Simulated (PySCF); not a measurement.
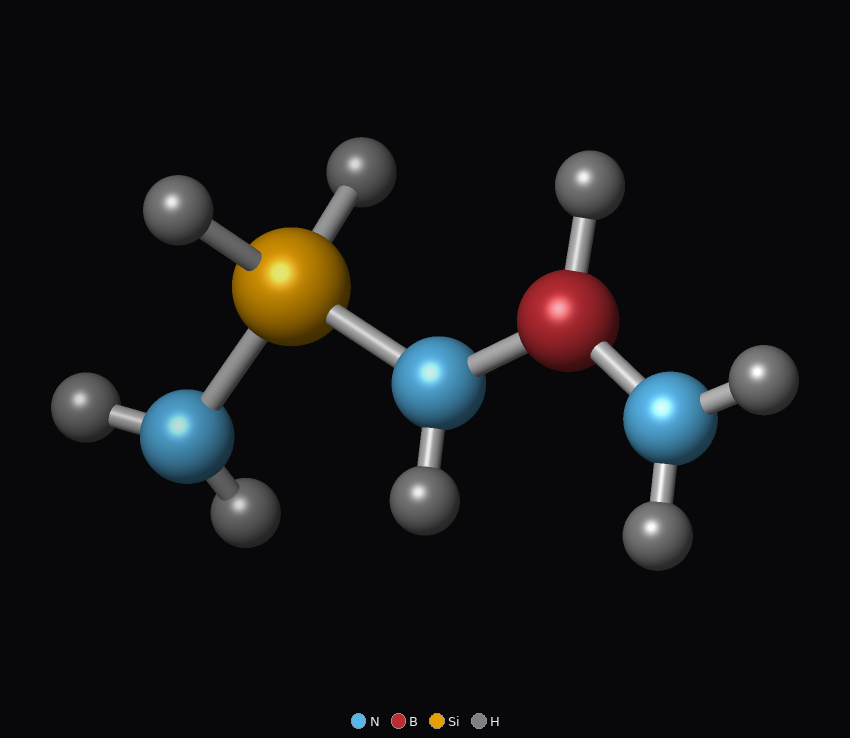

The geometry was computed by an optimisation with GFN2-xTB. No frequency run is at hand to confirm it as a minimum. Level of theory: PBE0/def2-SVPD, gas phase (PySCF 2.14.0). Excitations: vertical, linear response.

Question: What is the HOMO–LUMO gap?

Answer: 7.55 eV.

Question: What is the lowest vertical singlet excitation?

Answer: 6.29 eV.

Question: What is the mean static polarisability?

Answer: 65.8 bohr³.

Question: Estimate the HOMO energy (Kohn–Sham orbital).

Answer: −7.03 eV.

The geometry is semi-empirical. Around B, Si such bond lengths and angles can be off by a tenth of an ångström or more and by several degrees, and values that hang on the shape move with them.

Cost: the TDDFT PBE0/def2-SVPD run behind this (13 atoms in its input) needed 12 s (wall time) on one thread of Arm Neoverse V2, with a peak memory of 0.71 GiB. The host was shared, so the time is rough.
